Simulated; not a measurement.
# HBr (+2) (triplet): the potential curve near its minimum, part 3 of 3

Aim: the potential curve near its minimum, for HBr (+2) (triplet), with the cost of each level. Charge +2. Spin multiplicity 3.

Gaussian bases. Earlier steps stand in the parts before.

### 42 Bond length 1.4897 Å, CCSD(T)/def2-QZVPP

File input.yaml:

```yaml
crystal:
  periodic: [false, false, false]
  atoms:
    - { symbol: Br, position_ang: [0.0, 0.0, 0.0] }
    - { symbol: H, position_ang: [0.0, 0.0, 1.4897] }
magnetization:
  spin_polarized: true
  initial_magnetization: 2
total_charge: 2
basis:
  gaussian: { orbitals: def2-QZVPP.json }
correlation:
  method: ccsd_t
scf:
  omitted_lower_state_checks: [cluster_reference]
```

Command:

```console
$ dft run input.yaml --threads 2 --pin off --max-ram 5120MiB --backend cpu --events-out ev --progress --plain --runs-dir out
```

What it wrote (excerpt; [...] marks lines left out):

```text
Warning: RAYON_NUM_THREADS=2 ignored (pool sized by the plan → 2); use --threads N
[...]
Functional definition: HF
[...]
769 factors; integrals over basis functions are off by at most 1.2e-3 eV
[...]
mean field -69985.92732303 eV, -2571.9353909559 hartree, gradient 4.0e-6 eV, S^2 2.015953; 0 other end points of the search recorded, 0 dependent functions left out
9 core orbitals not correlated: weight in the atoms' cores, before any rotation towards them, 1.000 or more for the frozen orbitals, at most 0.000 for the correlated occupied ones
reference -69985.92732303 eV, -2571.9353909559 hartree; 9, 7 occupied and 101, 103 virtual orbitals, 769 factors
second order -14.18581071 eV of doubles, -0.00000000 eV of singles
cycle   1  -13.76216614 eV  change    4.2e-1 eV  update   4.8e-2
[...]
cycle   9  -13.99187098 eV  change   -9.9e-6 eV  update   5.9e-6
perturbative correction -0.23907410 eV, -0.0087858111 hartree
Total energy: -70000.15826811 eV, -2572.4583685416 hartree
Checks for a lower state left out: cluster_reference
```

Run time: 7.8 s. Hardware: 2 threads of Oxide Virtual Turin-like (Zen 5), shared host; peak memory 0.77 GiB.

### 43 Bond length 1.5287 Å, CCSD(T)/def2-QZVPP

Changes to input.yaml since step 42:

```diff
@@ -4,3 +4,3 @@
     - { symbol: Br, position_ang: [0.0, 0.0, 0.0] }
-    - { symbol: H, position_ang: [0.0, 0.0, 1.4897] }
+    - { symbol: H, position_ang: [0.0, 0.0, 1.5287] }
 magnetization:
```

Command:

```console
$ dft run input.yaml --threads 2 --pin off --max-ram 5120MiB --backend cpu --events-out ev --progress --plain --runs-dir out
```

What it wrote (excerpt; [...] marks lines left out):

```text
Warning: RAYON_NUM_THREADS=2 ignored (pool sized by the plan → 2); use --threads N
[...]
[... 1 set-up line as earlier in the session ...]
[...]
767 factors; integrals over basis functions are off by at most 1.2e-3 eV
[...]
mean field -69985.93970399 eV, -2571.9358459477 hartree, gradient 3.8e-6 eV, S^2 2.016645; 0 other end points of the search recorded, 0 dependent functions left out
9 core orbitals not correlated: weight in the atoms' cores, before any rotation towards them, 1.000 or more for the frozen orbitals, at most 0.000 for the correlated occupied ones
reference -69985.93970399 eV, -2571.9358459477 hartree; 9, 7 occupied and 101, 103 virtual orbitals, 767 factors
second order -14.19055776 eV of doubles, -0.00000000 eV of singles
cycle   1  -13.76628138 eV  change    4.2e-1 eV  update   4.8e-2
[...]
cycle   9  -13.99803339 eV  change   -1.1e-5 eV  update   5.9e-6
perturbative correction -0.24111460 eV, -0.0088607979 hartree
Total energy: -70000.17885197 eV, -2572.4591249846 hartree
Checks for a lower state left out: cluster_reference
```

It took 7.8 s on 2 threads of Oxide Virtual Turin-like (Zen 5), shared host; peak memory 0.77 GiB.

### 44 Bond length 1.5599 Å, CCSD(T)/def2-QZVPP

Changes to input.yaml since step 43:

```diff
@@ -4,3 +4,3 @@
     - { symbol: Br, position_ang: [0.0, 0.0, 0.0] }
-    - { symbol: H, position_ang: [0.0, 0.0, 1.5287] }
+    - { symbol: H, position_ang: [0.0, 0.0, 1.5599] }
 magnetization:
```

Command:

```console
$ dft run input.yaml --threads 2 --pin off --max-ram 5120MiB --backend cpu --events-out ev --progress --plain --runs-dir out
```

What it wrote (excerpt; [...] marks lines left out):

```text
Warning: RAYON_NUM_THREADS=2 ignored (pool sized by the plan → 2); use --threads N
[...]
[... 1 set-up line as earlier in the session ...]
[...]
767 factors; integrals over basis functions are off by at most 1.3e-3 eV
[...]
mean field -69985.93409724 eV, -2571.9356399037 hartree, gradient 4.4e-6 eV, S^2 2.017355; 0 other end points of the search recorded, 0 dependent functions left out
9 core orbitals not correlated: weight in the atoms' cores, before any rotation towards them, 1.000 or more for the frozen orbitals, at most 0.000 for the correlated occupied ones
reference -69985.93409724 eV, -2571.9356399037 hartree; 9, 7 occupied and 101, 103 virtual orbitals, 767 factors
second order -14.19451648 eV of doubles, -0.00000000 eV of singles
cycle   1  -13.76948217 eV  change    4.3e-1 eV  update   4.8e-2
[...]
cycle   9  -14.00288532 eV  change   -1.1e-5 eV  update   5.9e-6
perturbative correction -0.24273922 eV, -0.0089205017 hartree
Total energy: -70000.17972178 eV, -2572.4591569496 hartree
Checks for a lower state left out: cluster_reference
```

Run time: 7.2 s. Hardware: 2 threads of Oxide Virtual Turin-like (Zen 5), shared host; peak memory 0.77 GiB.

### 45 Bond length 1.5989 Å, CCSD(T)/def2-QZVPP

Changes to input.yaml since step 44:

```diff
@@ -4,3 +4,3 @@
     - { symbol: Br, position_ang: [0.0, 0.0, 0.0] }
-    - { symbol: H, position_ang: [0.0, 0.0, 1.5599] }
+    - { symbol: H, position_ang: [0.0, 0.0, 1.5989] }
 magnetization:
```

Command:

```console
$ dft run input.yaml --threads 2 --pin off --max-ram 5120MiB --backend cpu --events-out ev --progress --plain --runs-dir out
```

What it wrote (excerpt; [...] marks lines left out):

```text
Warning: RAYON_NUM_THREADS=2 ignored (pool sized by the plan → 2); use --threads N
[...]
[... 1 set-up line as earlier in the session ...]
[...]
769 factors; integrals over basis functions are off by at most 5.4e-4 eV
[...]
mean field -69985.91158456 eV, -2571.9348125779 hartree, gradient 5.9e-6 eV, S^2 2.018475; 0 other end points of the search recorded, 0 dependent functions left out
9 core orbitals not correlated: weight in the atoms' cores, before any rotation towards them, 1.000 or more for the frozen orbitals, at most 0.000 for the correlated occupied ones
reference -69985.91158456 eV, -2571.9348125779 hartree; 9, 7 occupied and 101, 103 virtual orbitals, 769 factors
second order -14.19946802 eV of doubles, -0.00000000 eV of singles
cycle   1  -13.77317192 eV  change    4.3e-1 eV  update   4.9e-2
[...]
cycle   9  -14.00865688 eV  change   -1.2e-5 eV  update   6.4e-6
perturbative correction -0.24474357 eV, -0.0089941604 hartree
Total energy: -70000.16498502 eV, -2572.4586153834 hartree
Checks for a lower state left out: cluster_reference
```

It took 7.7 s on 2 threads of Oxide Virtual Turin-like (Zen 5), shared host; peak memory 0.77 GiB.

### 46 Bond length 1.6457 Å, CCSD(T)/def2-QZVPP

Changes to input.yaml since step 45:

```diff
@@ -4,3 +4,3 @@
     - { symbol: Br, position_ang: [0.0, 0.0, 0.0] }
-    - { symbol: H, position_ang: [0.0, 0.0, 1.5989] }
+    - { symbol: H, position_ang: [0.0, 0.0, 1.6457] }
 magnetization:
```

Command:

```console
$ dft run input.yaml --threads 2 --pin off --max-ram 5120MiB --backend cpu --events-out ev --progress --plain --runs-dir out
```

What it wrote (excerpt; [...] marks lines left out):

```text
Warning: RAYON_NUM_THREADS=2 ignored (pool sized by the plan → 2); use --threads N
[...]
[... 1 set-up line as earlier in the session ...]
[...]
769 factors; integrals over basis functions are off by at most 6.0e-4 eV
[...]
mean field -69985.86696745 eV, -2571.9331729292 hartree, gradient 5.9e-6 eV, S^2 2.020232; 0 other end points of the search recorded, 0 dependent functions left out
9 core orbitals not correlated: weight in the atoms' cores, before any rotation towards them, 1.000 or more for the frozen orbitals, at most 0.000 for the correlated occupied ones
reference -69985.86696745 eV, -2571.9331729292 hartree; 9, 7 occupied and 101, 103 virtual orbitals, 769 factors
second order -14.20514678 eV of doubles, -0.00000000 eV of singles
cycle   1  -13.77688420 eV  change    4.3e-1 eV  update   4.9e-2
[...]
cycle   9  -14.01490349 eV  change   -1.4e-5 eV  update   8.5e-6
perturbative correction -0.24708304 eV, -0.0090801344 hartree
Total energy: -70000.12895398 eV, -2572.4572912672 hartree
Checks for a lower state left out: cluster_reference
```

Wall time 7.6 s (2 threads of Oxide Virtual Turin-like (Zen 5), shared host); peak memory 0.77 GiB.

### 47 Bond length 1.7003 Å, CCSD(T)/def2-QZVPP

Changes to input.yaml since step 46:

```diff
@@ -4,3 +4,3 @@
     - { symbol: Br, position_ang: [0.0, 0.0, 0.0] }
-    - { symbol: H, position_ang: [0.0, 0.0, 1.6457] }
+    - { symbol: H, position_ang: [0.0, 0.0, 1.7003] }
 magnetization:
```

Command:

```console
$ dft run input.yaml --threads 2 --pin off --max-ram 5120MiB --backend cpu --events-out ev --progress --plain --runs-dir out
```

What it wrote (excerpt; [...] marks lines left out):

```text
Warning: RAYON_NUM_THREADS=2 ignored (pool sized by the plan → 2); use --threads N
[...]
[... 1 set-up line as earlier in the session ...]
[...]
769 factors; integrals over basis functions are off by at most 6.5e-4 eV
[...]
mean field -69985.79766733 eV, -2571.9306261967 hartree, gradient 6.9e-6 eV, S^2 2.022973; 0 other end points of the search recorded, 0 dependent functions left out
9 core orbitals not correlated: weight in the atoms' cores, before any rotation towards them, 1.000 or more for the frozen orbitals, at most 0.000 for the correlated occupied ones
reference -69985.79766733 eV, -2571.9306261967 hartree; 9, 7 occupied and 101, 103 virtual orbitals, 769 factors
second order -14.21103042 eV of doubles, -0.00000000 eV of singles
cycle   1  -13.77987420 eV  change    4.3e-1 eV  update   4.9e-2
[...]
cycle   9  -14.02092751 eV  change   -1.8e-5 eV  update   1.3e-5
perturbative correction -0.24967537 eV, -0.0091754007 hartree
Total energy: -70000.06827021 eV, -2572.4550611799 hartree
Checks for a lower state left out: cluster_reference
```

It took 8.2 s on 2 threads of Oxide Virtual Turin-like (Zen 5), shared host; peak memory 0.77 GiB.

### 48 Bond length 1.7783 Å, CCSD(T)/def2-QZVPP

Changes to input.yaml since step 47:

```diff
@@ -4,3 +4,3 @@
     - { symbol: Br, position_ang: [0.0, 0.0, 0.0] }
-    - { symbol: H, position_ang: [0.0, 0.0, 1.7003] }
+    - { symbol: H, position_ang: [0.0, 0.0, 1.7783] }
 magnetization:
```

Command:

```console
$ dft run input.yaml --threads 2 --pin off --max-ram 5120MiB --backend cpu --events-out ev --progress --plain --runs-dir out
```

What it wrote (excerpt; [...] marks lines left out):

```text
Warning: RAYON_NUM_THREADS=2 ignored (pool sized by the plan → 2); use --threads N
[...]
[... 1 set-up line as earlier in the session ...]
[...]
767 factors; integrals over basis functions are off by at most 1.2e-3 eV
[...]
mean field -69985.67954027 eV, -2571.9262851076 hartree, gradient 2.6e-6 eV, S^2 2.028461; 0 other end points of the search recorded, 0 dependent functions left out
9 core orbitals not correlated: weight in the atoms' cores, before any rotation towards them, 1.000 or more for the frozen orbitals, at most 0.000 for the correlated occupied ones
reference -69985.67954027 eV, -2571.9262851076 hartree; 9, 7 occupied and 101, 103 virtual orbitals, 767 factors
second order -14.21730295 eV of doubles, -0.00000000 eV of singles
cycle   1  -13.78101620 eV  change    4.4e-1 eV  update   5.0e-2
[...]
cycle  10  -14.02660641 eV  change    1.5e-5 eV  update   8.0e-6
perturbative correction -0.25301246 eV, -0.0092980365 hartree
Total energy: -69999.95915915 eV, -2572.4510514223 hartree
Checks for a lower state left out: cluster_reference
```

It took 7.9 s on 2 threads of Oxide Virtual Turin-like (Zen 5), shared host; peak memory 0.77 GiB.

### 49 The levels compared

| level | Br1–H2 (Å) | rotational constants (MHz) | CPU time |
| --- | --- | --- | --- |
| PBE0-D4/def2-TZVPP | 1.5599 | 208720 | 3.6 s |

Constants are for the commonest isotopes at the equilibrium geometry; times are CPU times of the relaxations.

### 50 The curves

Energy above each level's lowest point, in eV:

| bond length (Å) | PBE0-D4/def2-QZVPP | PBE-D4/def2-QZVPP | r2SCAN-D4/def2-QZVPP | B3LYP-D4/def2-QZVPP | CCSD(T)/def2-QZVPP |
| --- | --- | --- | --- | --- | --- |
| 1.3727 | 0.3055 | 0.3527 | 0.3057 | 0.3196 | 0.2676 |
| 1.4351 | 0.1198 | 0.1514 | 0.1211 | 0.1302 | 0.0961 |
| 1.4897 | 0.0342 | 0.0522 | 0.0354 | 0.0404 | 0.0215 |
| 1.5287 | 0.0064 | 0.0148 | 0.0071 | 0.0093 | 0.0009 |
| 1.5599 | 0.0000 | 0.0010 | 0.0000 | 0.0000 | 0.0000 |
| 1.5989 | 0.0081 | 0.0000 | 0.0070 | 0.0043 | 0.0147 |
| 1.6457 | 0.0364 | 0.0179 | 0.0337 | 0.0280 | 0.0508 |
| 1.7003 | 0.0884 | 0.0583 | 0.0834 | 0.0744 | 0.1115 |
| 1.7783 | 0.1853 | 0.1399 | 0.1766 | 0.1633 | 0.2206 |

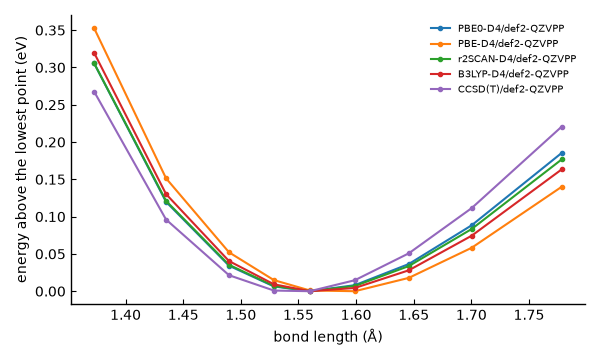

The curves; lines join the points.

From a polynomial through each level's points:

| level | re (Å) | ωe (cm⁻¹) | CPU time of the points |
| --- | --- | --- | --- |
| PBE0-D4/def2-QZVPP | 1.5605 | 1800 | 16 s |
| PBE-D4/def2-QZVPP | 1.5814 | 1706 | 15 s |
| r2SCAN-D4/def2-QZVPP | 1.5627 | 1773 | 26 s |
| B3LYP-D4/def2-QZVPP | 1.5687 | 1747 | 18 s |
| CCSD(T)/def2-QZVPP | 1.5463 | 1860 | 2.3 min |

### 51 Summary of results

What follows sums up all 3 parts.

```
                    quantity      value
Br1–H2 at PBE0-D4/def2-TZVPP    1.560 Å
      re, CCSD(T)/def2-QZVPP   1.5463 Å
      ωe, CCSD(T)/def2-QZVPP  1860 cm⁻¹
```

In words: The minimum moves by 0.035 Å and the harmonic frequency by 154 cm⁻¹ across the levels.
